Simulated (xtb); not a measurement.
# Geometry relaxation, with input and output: C$_{2}$HBrF$_{2}$ (part 1 of 3)

- system: C$_{2}$HBrF$_{2}$
- method: GFN1-xTB (xtb 6.7.1)

The geometry comes from this level: PBE0-D4/def2-TZVP.

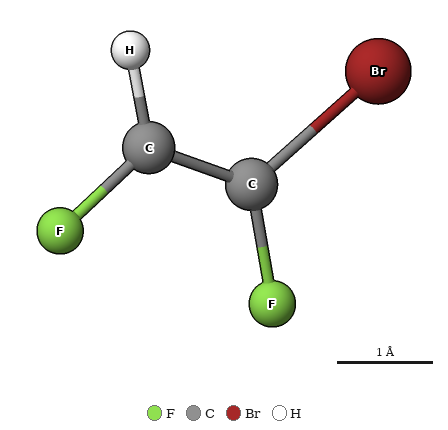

Fig. 1: The input geometry (ball-and-stick view, seen at a tilt). Bond lengths as drawn: Br–C 1.86 Å, C–C 1.32 Å, C–F 1.32 to 1.33 Å and C–H 1.08 Å.

The input (struc.xyz)
```
6

F      0.306200    -1.103900     1.457300
C      0.019700    -0.016400     0.748100
C      0.011100    -0.048500    -0.574800
F      0.281300    -1.141400    -1.262400
Br    -0.384100     1.448500    -1.612000
H     -0.199400     0.870500     1.324000
```

Run on 1 thread of Intel Xeon @ 2.50GHz (Skylake/Cascade Lake), 64 GiB of memory available, shared host.

Run as:
```bash
xtb struc.xyz --gfn 1 --ohess vtight --uhf 0 -P 1 > struc.out
```

Output
```
* xtb version 6.7.1
   ID    Z sym.   atoms
    1    9 F      1, 4
    2    6 C      2, 3
    3   35 Br     5
    4    1 H      6

           -------------------------------------------------
          |                Calculation Setup                |
           -------------------------------------------------

          program call               : xtb struc.xyz --gfn 1 --ohess vtight --uhf 0 -P 1
          coordinate file            : struc.xyz
          omp threads                :                     1

           -------------------------------------------------
          |                 G F N 1 - x T B                 |
           -------------------------------------------------

      * Hamiltonian:
        H0-scaling (s, p, d)           1.850000    2.250000    2.000000
        zeta-weighting                 0.000000
      * Dispersion:
        s8                             2.400000
        a1                             0.630000
        a2                             5.000000
        s9                             0.000000
      * Repulsion:
        kExp                           1.500000
        rExp                           1.000000
      * Coulomb:
        alpha                          2.000000
        third order                    atomic
        anisotropic                    false
      * Halogen bond correction:
        rad-scale                      1.300000
        damping                        0.440000

          ...................................................
          :                      SETUP                      :
          :.................................................:
          :  # basis functions                  28          :
          :  # atomic orbitals                  27          :
          :  # shells                           13          :
          :  # electrons                        30          :
          :  # halogen bonds                     0          :
          :  max. iterations                   250          :
          :  Hamiltonian                  GFN1-xTB          :
          :  restarted?                      false          :
          :  GBSA solvation                  false          :
          :  PC potential                    false          :
          :  electronic temp.          300.0000000     K    :
          :  accuracy                    1.0000000          :
          :  -> integral cutoff          0.2500000E+02      :
          :  -> integral neglect         0.1000000E-07      :
          :  -> SCF convergence          0.1000000E-05 Eh   :
          :  -> wf. convergence          0.2000000E-04 e    :
          :  Broyden damping             0.4000000          :
          :  net charge                          0          :
          :  unpaired electrons                  0          :
          ...................................................

 iter      E             dE          RMSdq      gap      omega  full diag
   1    -18.9336200 -0.189336E+02  0.742E+00    4.00       0.0  T
   2    -18.9790993 -0.454793E-01  0.471E+00    4.32       1.0  T
   3    -18.9735246  0.557471E-02  0.201E+00    4.39       1.0  T
   4    -18.9871120 -0.135874E-01  0.211E-01    4.55       1.0  T
   5    -18.9874117 -0.299666E-03  0.750E-02    4.54       1.0  T
   6    -18.9874350 -0.233746E-04  0.121E-02    4.54       3.4  T
   7    -18.9874355 -0.478764E-06  0.138E-03    4.54      29.7  T
   8    -18.9874355  0.108538E-08  0.780E-04    4.54      52.4  T
   9    -18.9874355 -0.206413E-08  0.530E-05    4.54     769.9  T
  10    -18.9874355 -0.169003E-10  0.855E-07    4.54   47734.7  T

   *** convergence criteria satisfied after 10 iterations ***

         #    Occupation            Energy/Eh            Energy/eV
      -------------------------------------------------------------
         1        2.0000           -0.8902695             -24.2255
       ...           ...                  ...                  ...
         9        2.0000           -0.5866021             -15.9623
        10        2.0000           -0.5833334             -15.8733
        11        2.0000           -0.5417921             -14.7429
        12        2.0000           -0.5168883             -14.0652
        13        2.0000           -0.4993103             -13.5869
        14        2.0000           -0.4788425             -13.0300
        15        2.0000           -0.4411091             -12.0032 (HOMO)
        16                         -0.2741378              -7.4597 (LUMO)
        17                         -0.2683904              -7.3033
        18                         -0.1457845              -3.9670
        19                         -0.1344533              -3.6587
        20                         -0.1337514              -3.6396
       ...                                ...                  ...
        27                          0.5631213              15.3233
      -------------------------------------------------------------
                  HL-Gap            0.1669713 Eh            4.5435 eV
             Fermi-level           -0.3576235 Eh           -9.7314 eV

 SCC (total)                   0 d,  0 h,  0 min,  0.007 sec
 SCC setup                      ...        0 min,  0.000 sec (  1.171%)
 Dispersion                     ...        0 min,  0.000 sec (  0.454%)
 classical contributions        ...        0 min,  0.000 sec (  0.199%)
 integral evaluation            ...        0 min,  0.001 sec ( 22.334%)
 iterations                     ...        0 min,  0.002 sec ( 32.261%)
 molecular gradient             ...        0 min,  0.003 sec ( 40.664%)
 printout                       ...        0 min,  0.000 sec (  2.706%)

         :::::::::::::::::::::::::::::::::::::::::::::::::::::
         ::                     SUMMARY                     ::
         :::::::::::::::::::::::::::::::::::::::::::::::::::::
         :: total energy             -18.887345992749 Eh    ::
         :: gradient norm              0.018684376115 Eh/a0 ::
         :: HOMO-LUMO gap              4.543518982170 eV    ::
         ::.................................................::
         :: SCC energy               -18.987435512547 Eh    ::
         :: -> electrostatic           0.032509452650 Eh    ::
         :: repulsion energy           0.101765631958 Eh    ::
         :: dispersion energy         -0.001676112160 Eh    ::
         :: halogen bond corr.         0.000000000000 Eh    ::
         :: add. restraining           0.000000000000 Eh    ::
         :: total charge               0.000000000000 e     ::
         :::::::::::::::::::::::::::::::::::::::::::::::::::::

      -----------------------------------------------------------
     |                   =====================                   |
     |                        A N C O P T                        |
     |                   =====================                   |
     |               Approximate Normal Coordinate               |
     |                Rational Function Optimizer                |
      -----------------------------------------------------------
      -----------------------------------------------------------
     |                   =====================                   |
     |                        A N C O P T                        |
     |                   =====================                   |
     |               Approximate Normal Coordinate               |
     |                Rational Function Optimizer                |
      -----------------------------------------------------------

          ...................................................
          :                      SETUP                      :
          :.................................................:
          :   optimization level         verytight          :
          :   max. optcycles                   200          :
          :   ANC micro-cycles                  20          :
          :   degrees of freedom                12          :
          :.................................................:
          :   RF solver                   davidson          :
          :   write xtbopt.log                true          :
          :   linear?                        false          :
          :   energy convergence         0.1000000E-06 Eh   :
          :   grad. convergence          0.2000000E-03 Eh/α :
          :   maxmium RF displ.          1.0000000          :
          :   Hlow (freq-cutoff)         0.1000000E-01      :
          :   Hmax (freq-cutoff)         5.0000000          :
          :   S6 in model hess.         20.0000000          :
          ...................................................

generating ANC from exact Hessian ...
Using Lindh-Hessian (1995)
 Shifting diagonal of input Hessian by    0.0000000000000000
 Lowest  eigenvalues of input Hessian
    0.000000    0.000000    0.000000    0.000000    0.000000    0.000000
    0.013105    0.037118    0.047651    0.113092    0.115639    0.223248
    0.239035    0.402936    0.890889    1.332861    1.846309    2.085447
 Highest eigenvalues
    0.239035    0.402936    0.890889    1.332861    1.846309    2.085447

........................................................................
.............................. CYCLE    1 ..............................
........................................................................

 iter      E             dE          RMSdq      gap      omega  full diag
   1    -18.9874355 -0.189874E+02  0.114E-07    4.54       0.0  T
   2    -18.9874355 -0.710543E-14  0.526E-08    4.54  100000.0  T
   3    -18.9874355  0.213163E-13  0.314E-08    4.54  100000.0  T
     SCC iter.                  ...        0 min,  0.001 sec
     gradient                   ...        0 min,  0.003 sec
 * total energy  :   -18.8873460 Eh     change       -0.2131628E-13 Eh
   gradient norm :     0.0186844 Eh/α   predicted     0.0000000E+00 (-100.00%)
   displ. norm   :     0.0564329 α      lambda       -0.7230322E-03
   maximum displ.:     0.0327306 α      in ANC's #3, #7, #6, ...

........................................................................
.............................. CYCLE    2 ..............................
........................................................................

 iter      E             dE          RMSdq      gap      omega  full diag
   1    -18.9851518 -0.189852E+02  0.398E-02    4.56       0.0  T
   2    -18.9851610 -0.925740E-05  0.290E-02    4.56       1.4  T
   3    -18.9851631 -0.206839E-05  0.142E-02    4.56       2.9  T
   4    -18.9851631  0.408000E-07  0.363E-03    4.56      11.2  T
   5    -18.9851631 -0.545200E-07  0.875E-04    4.56      46.6  T
   6    -18.9851631 -0.494383E-08  0.101E-04    4.56     406.0  T
   7    -18.9851631 -0.287592E-10  0.248E-05    4.56    1649.3  T
     SCC iter.                  ...        0 min,  0.001 sec
     gradient                   ...        0 min,  0.003 sec
 * total energy  :   -18.8877581 Eh     change       -0.4120809E-03 Eh
   gradient norm :     0.0058663 Eh/α   predicted    -0.3626685E-03 ( -11.99%)
   displ. norm   :     0.0137929 α      lambda       -0.4311866E-04
   maximum displ.:     0.0091985 α      in ANC's #6, #3, #5, ...

........................................................................
.............................. CYCLE    3 ..............................
........................................................................

 iter      E             dE          RMSdq      gap      omega  full diag
   1    -18.9851613 -0.189852E+02  0.671E-03    4.58       0.0  T
   2    -18.9851617 -0.336030E-06  0.382E-03    4.58      10.7  T
   3    -18.9851617 -0.494971E-07  0.182E-03    4.58      22.4  T
   4    -18.9851617 -0.294408E-08  0.855E-04    4.58      47.8  T
   5    -18.9851617 -0.408509E-09  0.253E-04    4.58     161.3  T
   6    -18.9851617 -0.261707E-09  0.382E-05    4.58    1068.7  T
   7    -18.9851617 -0.344613E-11  0.398E-06    4.58   10253.6  T
     SCC iter.                  ...        0 min,  0.001 sec
     gradient                   ...        0 min,  0.003 sec
 * total energy  :   -18.8877859 Eh     change       -0.2785727E-04 Eh
   gradient norm :     0.0023651 Eh/α   predicted    -0.2156291E-04 ( -22.60%)
   displ. norm   :     0.0078656 α      lambda       -0.1060797E-04
   maximum displ.:     0.0057919 α      in ANC's #6, #5, #12, ...

........................................................................
.............................. CYCLE    4 ..............................
........................................................................

 iter      E             dE          RMSdq      gap      omega  full diag
   1    -18.9852859 -0.189853E+02  0.574E-03    4.59       0.0  T
   2    -18.9852862 -0.276695E-06  0.493E-03    4.59       8.3  T
   3    -18.9852862 -0.975775E-07  0.159E-03    4.59      25.6  T
   4    -18.9852863 -0.254991E-08  0.582E-04    4.59      70.1  T
   5    -18.9852863 -0.184933E-09  0.915E-05    4.59     446.0  T
   6    -18.9852863 -0.142570E-10  0.277E-05    4.59    1472.9  T
     SCC iter.                  ...        0 min,  0.001 sec
     gradient                   ...        0 min,  0.003 sec
 * total energy  :   -18.8877924 Eh     change       -0.6511022E-05 Eh
   gradient norm :     0.0008648 Eh/α   predicted    -0.5303029E-05 ( -18.55%)
   displ. norm   :     0.0050702 α      lambda       -0.1700393E-05
   maximum displ.:     0.0026524 α      in ANC's #5, #6, #7, ...

........................................................................
.............................. CYCLE    5 ..............................
........................................................................

 iter      E             dE          RMSdq      gap      omega  full diag
   1    -18.9853686 -0.189854E+02  0.535E-03    4.59       0.0  T
   2    -18.9853689 -0.235980E-06  0.483E-03    4.59       8.4  T
   3    -18.9853690 -0.886378E-07  0.167E-03    4.59      24.4  T
   4    -18.9853690 -0.266535E-08  0.518E-04    4.59      78.8  T
   5    -18.9853690 -0.242949E-09  0.184E-04    4.59     221.7  T
   6    -18.9853690 -0.100741E-09  0.338E-05    4.59    1209.3  T
     SCC iter.                  ...        0 min,  0.002 sec
     gradient                   ...        0 min,  0.005 sec
 * total energy  :   -18.8877934 Eh     change       -0.9922423E-06 Eh
   gradient norm :     0.0003072 Eh/α   predicted    -0.8507587E-06 ( -14.26%)
   displ. norm   :     0.0028520 α      lambda       -0.2058218E-06
   maximum displ.:     0.0022261 α      in ANC's #1, #2, #6, ...

........................................................................
.............................. CYCLE    6 ..............................
........................................................................

 iter      E             dE          RMSdq      gap      omega  full diag
   1    -18.9853467 -0.189853E+02  0.387E-04    4.58       0.0  T
   2    -18.9853467 -0.801926E-09  0.252E-04    4.58     162.0  T
   3    -18.9853467 -0.149527E-09  0.965E-05    4.58     423.0  T
   4    -18.9853467 -0.995826E-11  0.461E-05    4.58     885.8  T
     SCC iter.                  ...        0 min,  0.001 sec
     gradient                   ...        0 min,  0.005 sec
 * total energy  :   -18.8877935 Eh     change       -0.5807195E-07 Eh
   gradient norm :     0.0001264 Eh/α   predicted    -0.1035745E-06 (  78.36%)
   displ. norm   :     0.0027162 α      lambda       -0.1420065E-06
   maximum displ.:     0.0022742 α      in ANC's #1, #2, #6, ...

   *** GEOMETRY OPTIMIZATION CONVERGED AFTER 6 ITERATIONS ***

------------------------------------------------------------------------
 total energy gain   :        -0.0004475 Eh       -0.2808 kcal/mol
 total RMSD          :         0.0293730 a0        0.0155 Å
 total power (kW/mol):        -0.1958183 (step)  -28.8136 (real)
------------------------------------------------------------------------

 ANCopt (total)                0 d,  0 h,  0 min,  0.041 sec
 optimizer setup                ...        0 min,  0.000 sec (  0.198%)
 model hessian                  ...        0 min,  0.000 sec (  0.298%)
 ANC generation                 ...        0 min,  0.000 sec (  0.196%)
 coordinate transformation      ...        0 min,  0.000 sec (  0.118%)
 single point calculation       ...        0 min,  0.039 sec ( 96.410%)
 optimization log               ...        0 min,  0.000 sec (  0.959%)
 hessian update                 ...        0 min,  0.000 sec (  0.096%)
 rational function              ...        0 min,  0.000 sec (  0.903%)

================
 final structure:
================
6
 xtb: 6.7.1
F            0.30638480672175       -1.10205729898893        1.46923833994468
C            0.01988161381044       -0.01856333136023        0.74726466663121
C            0.01091411189487       -0.04997684687033       -0.57475346443591
F            0.28131981513453       -1.14136558421253       -1.26342048393652
Br          -0.38749725998728        1.46215260664085       -1.63820891185159
H           -0.19620308757430        0.85861045479117        1.34007985364814

 Bond Distances (Angstroems)
```

Run time: the xtb run behind this (6 atoms in its input) took 0.32 s of wall time on one thread of Intel Xeon Platinum 8259CL (Skylake/Cascade Lake). The machine was shared with other jobs, which can slow a run.
